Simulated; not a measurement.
```sh
dft run in.yaml --threads 2 --pin off --events-out ev --progress --plain --max-ram 4352MiB
```

```yaml
crystal:
  periodic: [false, false, false]
  atoms:
    - {symbol: F, position_ang: [1.823794, 1.438428, -0.878593]}
    - {symbol: C, position_ang: [-0.526264, 0.281470, 0.360958]}
    - {symbol: C, position_ang: [0.011130, -0.492538, -0.586108]}
    - {symbol: Si, position_ang: [1.544871, -0.004623, -1.564300]}
    - {symbol: H, position_ang: [-1.412110, -0.005106, 0.923309]}
    - {symbol: H, position_ang: [-0.089693, 1.244976, 0.609500]}
    - {symbol: H, position_ang: [-0.463734, -1.450932, -0.799096]}
basis:
  gaussian: {orbitals: def2-TZVPP}
hamiltonian: {xc: {name: B3LYP}, dispersion: d4}
```

Work out the structure from the coordinates.

Formula C2H3FSi. The point group is Cs. All atoms lie on one plane. Coordination: 2 C trigonal planar; 1 Si bent.

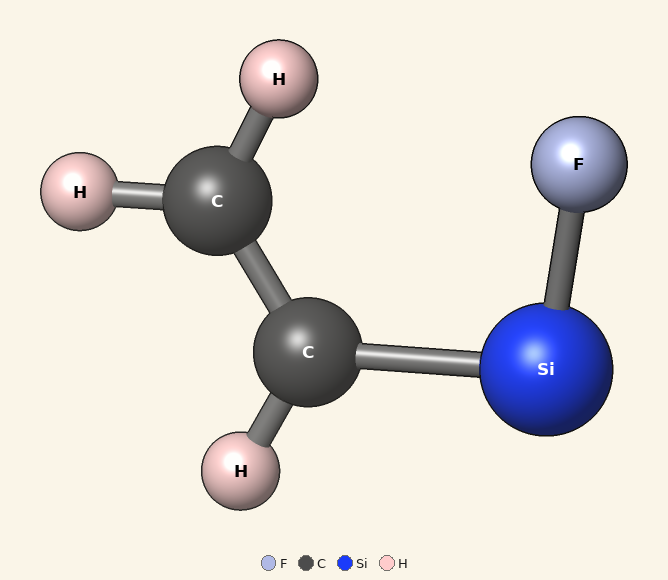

The B3LYP-D4/def2-TZVPP run behind this (7 atoms in its input) needed 2.3 s on 2 threads of Arm Neoverse V2. The host was shared with other jobs. The program was a development build.
